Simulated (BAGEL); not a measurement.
**CH6BNO (SMILES CB(N)O): levels of theory compared**

Wanted: a comparison of 4 runs (B3LYP/6-31G*, B3LYP/cc-pVDZ, PBE0/cc-pVDZ, RI-MP2/cc-pVDZ) of CH6BNO. 

The calculation is run with BAGEL 1.2.2.

## (1) The system as given

CH6BNO: 10 atoms, total charge 0, spin state singlet. SMILES: `CB(N)O`. The shape is that of a GFN2-xTB optimisation. This is one conformer, not always the lowest.

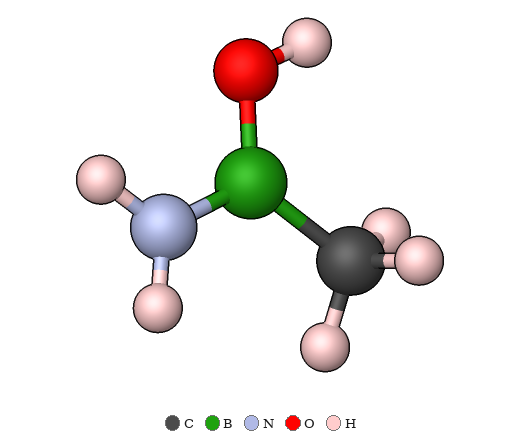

The structure, seen from a chosen angle (carbon dark grey, boron green, nitrogen light blue, oxygen red, hydrogen pink).

## (2) The energy at B3LYP/6-31G(d) (density fitting with qzvpp-jkfit, spherical functions) (run 1)

The input, dft.json:

```json
{ "bagel": [

{
  "title": "molecule",
  "basis": "6-31gs.json",
  "df_basis": "qzvpp-jkfit",
  "angstrom": true,
  "geometry": [
    { "atom": "C", "xyz": [      -0.979100,       0.707990,      -0.136450 ] },
    { "atom": "B", "xyz": [       0.390180,      -0.117060,      -0.092090 ] },
    { "atom": "N", "xyz": [       0.570820,      -1.144190,       0.837850 ] },
    { "atom": "O", "xyz": [       1.426270,       0.115790,      -0.950900 ] },
    { "atom": "H", "xyz": [      -1.678000,       0.246470,      -0.832310 ] },
    { "atom": "H", "xyz": [      -1.469550,       0.741440,       0.832210 ] },
    { "atom": "H", "xyz": [      -0.832440,       1.734590,      -0.467700 ] },
    { "atom": "H", "xyz": [       1.414230,      -1.688140,       0.869900 ] },
    { "atom": "H", "xyz": [      -0.114250,      -1.416110,       1.517640 ] },
    { "atom": "H", "xyz": [       1.271840,       0.819230,      -1.578170 ] }
  ]
},

{
  "title": "ks",
  "xc_func": "b3lyp"
},

{
  "title": "print",
  "file": "orbitals.molden",
  "orbitals": true
}

]}
```

The basis set 6-31G* is read from a file made from the Basis Set Exchange's data (not shown).

Run with:

```bash
$ BAGEL_NUM_THREADS=1 BAGEL dft.json > dft.out
```

What it wrote:

```text
* using 1 threads per process

  ===============================================================
  ===============================================================

  *** Geometry ***

  { "atom" : "C", "xyz" : [     -1.850231,      1.337907,     -0.257853 ] },
  { "atom" : "B", "xyz" : [      0.737333,     -0.221211,     -0.174025 ] },
  { "atom" : "N", "xyz" : [      1.078693,     -2.162206,      1.583307 ] },
[... 6 lines of this table left out ...]
  { "atom" : "H", "xyz" : [      2.403429,      1.548120,     -2.982309 ] },

  Number of auxiliary basis functions:      412

  Since a DF basis is specified, we compute 2- and 3-index integrals:
    o Being stored without compression. Storage requirement is 0.015 GB

  Number of basis functions:       68
  Number of electrons      :       32

    * METHOD: MOLECULE                             0.15

  *** Kohn-Sham DFT ***

    * Removing 18761 points whose weight is below 1.00e-10
    * Grid points: 130299

  === Nuclear Repulsion ===
   115.4323034531

       - DIIS with orbital gradients will be used.

  === KS iteration (b3lyp / 6-31gs.json) ===
      0       -162.76494305          0.17072889           0.31
      1       -117.95743761          0.16469105           0.30
      2       -159.40400909          0.17718115           0.29
[... 20 lines of this table left out ...]
     23       -196.64089488          0.00000000           0.30
    * SCF iteration converged.

    * Permanent dipole moment:
           (    0.241726,    -0.001886,    -0.088638) a.u.

    * METHOD: KS                                   7.67

    * METHOD: PRINT                                0.01

  ===============================================================
```

Wall time 8.1 s (1 thread of Arm Neoverse V2, shared host); peak memory 0.4 GiB.

## (3) The energy at B3LYP/cc-pVDZ (density fitting with qzvpp-jkfit) (run 2)

The input, calc.json:

```json
{ "bagel" : [

{
  "title" : "molecule",
  "basis" : "cc-pvdz.json",
  "df_basis" : "qzvpp-jkfit",
  "angstrom" : "true",
  "geometry" : [
    { "atom" : "C", "xyz" : [   -0.979100,    0.707990,   -0.136450 ] },
    { "atom" : "B", "xyz" : [    0.390180,   -0.117060,   -0.092090 ] },
    { "atom" : "N", "xyz" : [    0.570820,   -1.144190,    0.837850 ] },
    { "atom" : "O", "xyz" : [    1.426270,    0.115790,   -0.950900 ] },
    { "atom" : "H", "xyz" : [   -1.678000,    0.246470,   -0.832310 ] },
    { "atom" : "H", "xyz" : [   -1.469550,    0.741440,    0.832210 ] },
    { "atom" : "H", "xyz" : [   -0.832440,    1.734590,   -0.467700 ] },
    { "atom" : "H", "xyz" : [    1.414230,   -1.688140,    0.869900 ] },
    { "atom" : "H", "xyz" : [   -0.114250,   -1.416110,    1.517640 ] },
    { "atom" : "H", "xyz" : [    1.271840,    0.819230,   -1.578170 ] }
  ]
},
{
  "title" : "ks",
  "xc_func" : "b3lyp",
  "charge" : 0
},
{
  "title" : "print",
  "file" : "orbitals.molden",
  "orbitals" : "true"
}

]}
```

The basis set cc-pVDZ is read from a file made from the Basis Set Exchange's data (not shown).

Run with:

```bash
$ BAGEL_NUM_THREADS=1 BAGEL calc.json > calc.out
```

What it wrote:

```text
* using 1 threads per process

  ===============================================================
  ===============================================================

  *** Geometry ***

  { "atom" : "C", "xyz" : [     -1.850231,      1.337907,     -0.257853 ] },
  { "atom" : "B", "xyz" : [      0.737333,     -0.221211,     -0.174025 ] },
  { "atom" : "N", "xyz" : [      1.078693,     -2.162206,      1.583307 ] },
[... 6 lines of this table left out ...]
  { "atom" : "H", "xyz" : [      2.403429,      1.548120,     -2.982309 ] },

  Number of auxiliary basis functions:      412

  Since a DF basis is specified, we compute 2- and 3-index integrals:
    o Being stored without compression. Storage requirement is 0.024 GB

  Number of basis functions:       86
  Number of electrons      :       32

    * METHOD: MOLECULE                             0.19

  *** Kohn-Sham DFT ***

    * Removing 18761 points whose weight is below 1.00e-10
    * Grid points: 130299

  === Nuclear Repulsion ===
   115.4323034531

       - DIIS with orbital gradients will be used.

  === KS iteration (b3lyp / cc-pvdz.json) ===
      0       -162.38080358          0.12124694           0.40
      1       -118.29711739          0.14726466           0.37
      2       -158.89961342          0.13590362           0.36
[... 14 lines of this table left out ...]
     17       -196.66326578          0.00000000           0.38
    * SCF iteration converged.

    * Permanent dipole moment:
           (    0.216346,     0.017532,    -0.100538) a.u.

    * METHOD: KS                                   7.61

    * METHOD: PRINT                                0.01

  ===============================================================
```

Run time: 8.1 s. Hardware: 1 thread of Arm Neoverse V2, shared host; peak memory 0.49 GiB.

Run 3 isn't shown in full; the table further down has it.

## (4) The energy at RI-MP2/cc-pVDZ (density fitting with qzvpp-jkfit) (run 4)

The input, input.json:

```json
{ "bagel" : [

{
  "title" : "molecule",
  "basis" : "cc-pvdz.json",
  "df_basis" : "qzvpp-jkfit",
  "angstrom" : true,
  "geometry" : [
    { "atom" : "C", "xyz" : [   -0.979100,    0.707990,   -0.136450 ] },
    { "atom" : "B", "xyz" : [    0.390180,   -0.117060,   -0.092090 ] },
    { "atom" : "N", "xyz" : [    0.570820,   -1.144190,    0.837850 ] },
    { "atom" : "O", "xyz" : [    1.426270,    0.115790,   -0.950900 ] },
    { "atom" : "H", "xyz" : [   -1.678000,    0.246470,   -0.832310 ] },
    { "atom" : "H", "xyz" : [   -1.469550,    0.741440,    0.832210 ] },
    { "atom" : "H", "xyz" : [   -0.832440,    1.734590,   -0.467700 ] },
    { "atom" : "H", "xyz" : [    1.414230,   -1.688140,    0.869900 ] },
    { "atom" : "H", "xyz" : [   -0.114250,   -1.416110,    1.517640 ] },
    { "atom" : "H", "xyz" : [    1.271840,    0.819230,   -1.578170 ] }
  ]
},
{
  "title" : "hf",
  "charge" : 0
},
{
  "title" : "mp2",
  "charge" : 0,
  "ncore" : 4
}

]}
```

The basis set cc-pVDZ is read from a file made from the Basis Set Exchange's data (not shown).

Run with:

```bash
$ BAGEL_NUM_THREADS=1 BAGEL input.json > input.out
```

What it wrote:

```text
* using 1 threads per process

  ===============================================================
  ===============================================================

  *** Geometry ***

  { "atom" : "C", "xyz" : [     -1.850231,      1.337907,     -0.257853 ] },
  { "atom" : "B", "xyz" : [      0.737333,     -0.221211,     -0.174025 ] },
  { "atom" : "N", "xyz" : [      1.078693,     -2.162206,      1.583307 ] },
[... 6 lines of this table left out ...]
  { "atom" : "H", "xyz" : [      2.403429,      1.548120,     -2.982309 ] },

[... 23 lines left out ...]
    * SCF iteration converged.
[... 1 line left out ...]
    * Permanent dipole moment:
[... 2 lines left out ...]
    * METHOD: HF                                   0.80

  *** RHF ***

  === Nuclear Repulsion ===
   115.4323034531

      * DIIS with orbital gradients will be used.

  === RHF iteration (cc-pvdz.json) ===
      0       -195.48385612          0.00000000           0.07
    * SCF iteration converged.

    * Permanent dipole moment:
           (    0.294765,    -0.039476,    -0.095815) a.u.

  === DF-MP2 calculation ===

    * freezing 4 orbitals
    * 3-index integral transformation done
    * assembly done

      MP2 correlation energy:   -0.5867560915      0.06

      MP2 total energy:       -196.0706122123

    * METHOD: MP2                                  0.21

  ===============================================================
```

It took 1.4 s on 1 thread of Arm Neoverse V2, shared host; peak memory 0.1 GiB.

## (5) The series

```tsv
run	level	frozen core orbitals	energy (Eh)	dipole moment (D)	HOMO energy (eV)	LUMO energy (eV)	wall time
1	B3LYP/6-31G* (density fitting with qzvpp-jkfit, spherical functions)	–	-196.640895	0.65	-6.79	2.08	8.1 s
2	B3LYP/cc-pVDZ (density fitting with qzvpp-jkfit)	–	-196.663266	0.61	-6.91	1.39	8.1 s
3	PBE0/cc-pVDZ (density fitting with qzvpp-jkfit)	–	-196.429943	0.63	-7.20	1.79	7.8 s
4	RI-MP2/cc-pVDZ (density fitting with qzvpp-jkfit)	4	-196.070612	–	–	–	1.4 s
```

## (6) Results

```
                                          quantity          value
                               run 4: total energy  -196.07061 Eh
run 4: correlation energy (4 core orbitals frozen)     -586.8 mEh
```

Over runs 1, 2, 3 the dipole moment (its size) runs from 0.61 D (B3LYP/cc-pVDZ) to 0.65 D (B3LYP/6-31G*). Over runs 1, 2, 3 the HOMO–LUMO gap runs from 8.29 eV (B3LYP/cc-pVDZ) to 8.99 eV (PBE0/cc-pVDZ). Totals of different functionals can't be ranked against each other. All runs together took 25 s, the longest 8.1 s.
